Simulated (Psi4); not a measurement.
**CH8N2Si: single-point calculation**

The run: single-point calculation of CH8N2Si, SMILES C[SiH](N)N. Method and program: HF/cc-pVTZ, RHF (Psi4 1.11).

The geometry comes from this level: PBE0-D4/def2-TZVP.

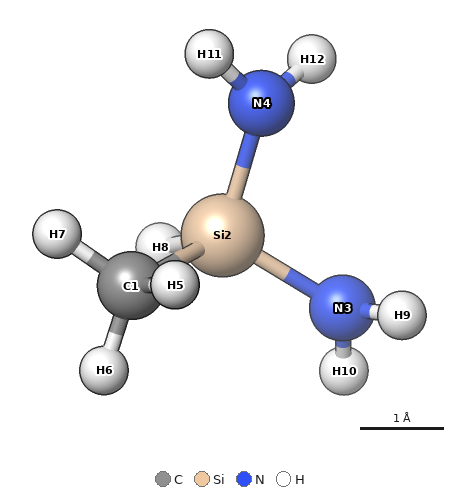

The input geometry (ball-and-stick view, seen at a tilt; atoms are numbered from 1 in the order of the input).

### The input (calc.py)
```python
import psi4

psi4.set_memory(1600000000)
psi4.set_num_threads(1)
psi4.core.set_output_file('ch8n2si.out', False)

geom = psi4.geometry("""
0 1
C     -0.816400     1.260400    -0.464600
Si    -0.142300    -0.286000     0.337500
N      1.339400    -0.148600     1.187800
N      0.123800    -1.399000    -0.942100
H     -0.114400     1.661900    -1.200200
H     -0.998500     2.031900     0.287800
H     -1.765600     1.064900    -0.972800
H     -1.106700    -0.713400     1.397800
H      2.189600     0.134100     0.728900
H      1.351600     0.061000     2.171200
H     -0.478300    -1.407200    -1.748500
H      0.494800    -2.315000    -0.748900
symmetry c1
""")

psi4.set_options({
    'basis': 'cc-pVTZ',
    'scf_type': 'df',
    'diis_max_vecs': 4,
})

e = psi4.energy('scf', molecule=geom)
print(f'total energy {e:.8f} hartree = {e * 27.211386:.5f} eV')
```

Run on 1 thread of Intel Xeon (Granite Rapids), 64 GiB of memory available, shared host.

Run as:
```bash
python calc.py
```

### The program's output
```
=> Loading Basis Set <=

    Name: CC-PVTZ
    Role: ORBITAL
    Keyword: BASIS

         ---------------------------------------------------------
                                   SCF
                              RHF Reference
                        1 Threads,   1525 MiB Core
         ---------------------------------------------------------

  ==> Geometry <==

    Molecular point group: c1
    Full point group: C1

    Geometry (in Angstrom), charge = 0, multiplicity = 1:

       Center              X                  Y                   Z               Mass
    ------------   -----------------  -----------------  -----------------  -----------------
         C           -0.898988997369     1.444835254511    -0.559571939258    12.000000000000
         SI          -0.224888997369    -0.101564745489     0.242528060742    27.976926534650
         N            1.256811002631     0.035835254511     1.092828060742    14.003074004430
         N            0.041211002631    -1.214564745489    -1.037071939258    14.003074004430
         H           -0.196988997369     1.846335254511    -1.295171939258     1.007825032230
         H           -1.081088997369     2.216335254511     0.192828060742     1.007825032230
         H           -1.848188997369     1.249335254511    -1.067771939258     1.007825032230
         H           -1.189288997369    -0.528964745489     1.302828060742     1.007825032230
         H            2.107011002631     0.318535254511     0.633928060742     1.007825032230
         H            1.269011002631     0.245435254511     2.076228060742     1.007825032230
         H           -0.560888997369    -1.222764745489    -1.843471939258     1.007825032230
         H            0.412211002631    -2.130564745489    -0.843871939258     1.007825032230

  Running in c1 symmetry.

  Rotational constants: A =      0.21378  B =      0.18240  C =      0.11475 [cm^-1]
  Rotational constants: A =   6409.02479  B =   5468.31408  C =   3439.99384 [MHz]
  Nuclear repulsion =  182.049229386994000

  Charge       = 0
  Multiplicity = 1
  Electrons    = 42
  Nalpha       = 21
  Nbeta        = 21

  ==> Algorithm <==

  SCF Algorithm Type is DF.
  DIIS enabled.
  MOM disabled.
  Fractional occupation disabled.
  Guess Type is SAD.
  Energy threshold   = 1.00e-06
  Density threshold  = 1.00e-06
  Integral threshold = 1.00e-12

  ==> Primary Basis <==

  Basis Set: CC-PVTZ
    Blend: CC-PVTZ
    Number of shells: 90
    Number of basis functions: 236
    Number of Cartesian functions: 264
    Spherical Harmonics?: true
    Max angular momentum: 3

   => Loading Basis Set <=

    Name: (CC-PVTZ AUX)
    Role: JKFIT
    Keyword: DF_BASIS_SCF

  ==> Integral Setup <==

  DFHelper Memory: AOs need 0.254 GiB; user supplied 1.118 GiB.
  SCF_SUBTYPE=INCORE selected. In-core MEM_DF algorithm will be used.
  Using in-core AOs.

  ==> MemDFJK: Density-Fitted J/K Matrices <==

    J tasked:                   Yes
    K tasked:                   Yes
    wK tasked:                   No
    Memory [MiB]:              1144
    Algorithm:                 Core
    Schwarz Cutoff:           1E-12
    Mask sparsity (%):       3.3288
    Fitting Condition:        1E-10

   => Auxiliary Basis Set <=

  Basis Set: (CC-PVTZ AUX)
    Blend: CC-PVTZ-JKFIT
    Number of shells: 192
    Number of basis functions: 598
    Number of Cartesian functions: 713
    Spherical Harmonics?: true
    Max angular momentum: 4

  Minimum eigenvalue in the overlap matrix is 1.2203516304E-03.
  Reciprocal condition number of the overlap matrix is 1.7391324489E-04.
    Using symmetric orthogonalization.

  ==> Pre-Iterations <==

  SCF Guess: Superposition of Atomic Densities via on-the-fly atomic UHF (no occupation information).

   -------------------------
    Irrep   Nso     Nmo
   -------------------------
     A        236     236
   -------------------------
    Total     236     236
   -------------------------

  ==> Iterations <==

                           Total Energy        Delta E     RMS |[F,P]|

   @DF-RHF iter SAD:  -439.62818824515051   -4.39628e+02   0.00000e+00
   @DF-RHF iter   1:  -440.27463975339822   -6.46452e-01   2.93746e-03 DIIS/ADIIS
   @DF-RHF iter   2:  -440.45064134718956   -1.76002e-01   1.55334e-03 DIIS/ADIIS
   @DF-RHF iter   3:  -440.50566064424891   -5.50193e-02   2.00551e-04 DIIS/ADIIS
   @DF-RHF iter   4:  -440.50772665953843   -2.06602e-03   6.37586e-05 DIIS
   @DF-RHF iter   5:  -440.50787704662031   -1.50387e-04   1.31747e-05 DIIS
   @DF-RHF iter   6:  -440.50788637961989   -9.33300e-06   2.88482e-06 DIIS
   @DF-RHF iter   7:  -440.50788700551755   -6.25898e-07   7.96591e-07 DIIS
  Energy and wave function converged.

  ==> Post-Iterations <==

    Orbital Energies [Eh]
    ---------------------

    Doubly Occupied:

       1A    -68.766496     2A    -15.518383     3A    -15.517764
       4A    -11.190181     5A     -6.110446     6A     -4.217565
       7A     -4.217369     8A     -4.217031     9A     -1.135406
      10A     -1.107692    11A     -0.931902    12A     -0.692646
      13A     -0.650083    14A     -0.644413    15A     -0.565102
      16A     -0.553042    17A     -0.532753    18A     -0.500027
      19A     -0.458069    20A     -0.398701    21A     -0.382687

    Virtual:

      22A      0.135432    23A      0.159954    24A      0.170252
      25A      0.196284    26A      0.207068    27A      0.226371
      28A      0.232632    29A      0.240976    30A      0.248304
      31A      0.260813    32A      0.306680    33A      0.362631
      34A      0.376552    35A      0.394487    36A      0.403463
      37A      0.426256    38A      0.447665    39A      0.460883
      40A      0.489116    41A      0.500197    42A      0.526918
      43A      0.554568    44A      0.598381    45A      0.608889
      46A      0.648948    47A      0.660678    48A      0.671302
      49A      0.677695    50A      0.688516    51A      0.706314
      52A      0.728621    53A      0.743189    54A      0.748612
      55A      0.772920    56A      0.830132    57A      0.851573
      58A      0.865743    59A      0.869307    60A      0.885305
      61A      0.913601    62A      0.947769    63A      0.953693
      64A      0.990562    65A      1.040490    66A      1.071944
      67A      1.091034    68A      1.110567    69A      1.144856
      70A      1.159074    71A      1.163988    72A      1.170311
      73A      1.201248    74A      1.209289    75A      1.243502
      76A      1.249858    77A      1.288198    78A      1.313324
      79A      1.334732    80A      1.358089    81A      1.384093
      82A      1.399138    83A      1.444006    84A      1.465402
      85A      1.491493    86A      1.505028    87A      1.507268
      88A      1.521184    89A      1.544062    90A      1.560072
      91A      1.564741    92A      1.608826    93A      1.622371
      94A      1.643713    95A      1.680579    96A      1.703989
      97A      1.729978    98A      1.767277    99A      1.774117
     100A      1.778405   101A      1.844330   102A      1.862899
     103A      1.889770   104A      1.948650   105A      1.976416
     106A      2.000544   107A      2.029904   108A      2.064382
     109A      2.094907   110A      2.129967   111A      2.161452
     112A      2.170606   113A      2.606537   114A      2.633698
     115A      2.639754   116A      2.709429   117A      2.782912
     118A      2.827167   119A      2.863282   120A      3.014146
     121A      3.049125   122A      3.090056   123A      3.104151
     124A      3.135431   125A      3.139908   126A      3.195762
     127A      3.243291   128A      3.293305   129A      3.318703
     130A      3.333139   131A      3.370596   132A      3.409136
     133A      3.432610   134A      3.446577   135A      3.493937
     136A      3.509312   137A      3.530534   138A      3.544359
     139A      3.557649   140A      3.563444   141A      3.588794
     142A      3.597996   143A      3.607392   144A      3.637780
     145A      3.651585   146A      3.667693   147A      3.700847
     148A      3.731494   149A      3.758226   150A      3.771246
     151A      3.817853   152A      3.843604   153A      3.867796
     154A      3.871965   155A      3.886519   156A      3.900141
     157A      3.936517   158A      3.942267   159A      3.973946
     160A      3.980210   161A      3.998847   162A      4.039074
     163A      4.074202   164A      4.090160   165A      4.114190
     166A      4.126672   167A      4.164944   168A      4.201913
     169A      4.211911   170A      4.236856   171A      4.251127
     172A      4.293319   173A      4.317821   174A      4.333948
     175A      4.339915   176A      4.369840   177A      4.382402
     178A      4.396699   179A      4.411859   180A      4.418488
     181A      4.449279   182A      4.461560   183A      4.480245
     184A      4.491128   185A      4.527577   186A      4.542171
     187A      4.548265   188A      4.583148   189A      4.601328
     190A      4.627462   191A      4.679281   192A      4.749726
     193A      4.772422   194A      4.791216   195A      4.829351
     196A      4.866731   197A      4.919174   198A      5.012429
     199A      5.048538   200A      5.089456   201A      5.108528
     202A      5.181325   203A      5.202054   204A      5.213458
     205A      5.279710   206A      5.293907   207A      5.427040
     208A      5.445401   209A      5.462956   210A      5.475062
     211A      5.538735   212A      5.570204   213A      5.633401
     214A      5.662477   215A      5.669591   216A      5.834606
     217A      5.978970   218A      6.003122   219A      6.074956
     220A      6.078825   221A      6.130428   222A      6.147455
     223A      6.157790   224A      6.177058   225A      6.208665
     226A      6.254660   227A      6.277325   228A      6.338334
     229A      6.455277   230A      6.472642   231A      6.522603
     232A      7.285621   233A      7.347047   234A     12.724800
     235A     12.816820   236A     13.310191

    Final Occupation by Irrep:
              A
    DOCC [    21 ]
    NA   [    21 ]
    NB   [    21 ]

  @DF-RHF Final Energy:  -440.50788700551755

   => Energetics <=

    Nuclear Repulsion Energy =            182.0492293869939999
    One-Electron Energy =                -968.4986252820907566
    Two-Electron Energy =                 345.9415088895792678
    Total Energy =                       -440.5078870055175457

Computation Completed

Properties will be evaluated at   0.000000,   0.000000,   0.000000 [a0]

Properties computed using the SCF density matrix

 Multipole Moments:

 ------------------------------------------------------------------------------------
     Multipole            Electronic (a.u.)      Nuclear  (a.u.)        Total (a.u.)
 ------------------------------------------------------------------------------------

 L = 1.  Multiply by 2.5417464519 to convert [e a0] to [Debye]
 Dipole X            :          1.1605295           -1.0288385            0.1316910
 Dipole Y            :         -1.8372136            1.8702255            0.0330118
 Dipole Z            :          0.6710840           -0.7865445           -0.1154605
 Magnitude           :                                                    0.1782230

 ------------------------------------------------------------------------------------

	total time  =          2 seconds =       0.03 minutes
```

### Standard output
```
total energy -440.50788701 hartree = -11986.83015 eV
```

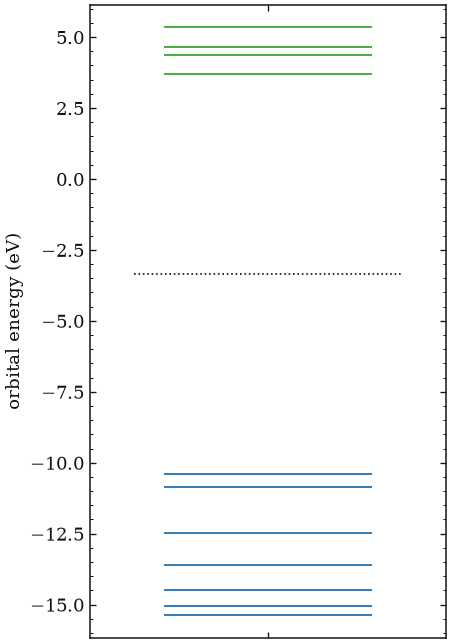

Orbital energies near the frontier; the dotted line parts filled from empty levels, and levels within 0.02 eV of each other stand side by side. Highest filled −10.41 eV, lowest empty 3.69 eV, 14.10 eV apart.

### Key numbers

| quantity | value |
| --- | --- |
| outcome | converged |
| total energy | −440.507887 hartree |
| basis functions | 236 |
| HOMO | −10.41 eV |
| LUMO | 3.69 eV |
| dipole moment | 0.45 D |
| wall time | 3.9 s |
| peak memory | 0.59 GiB |
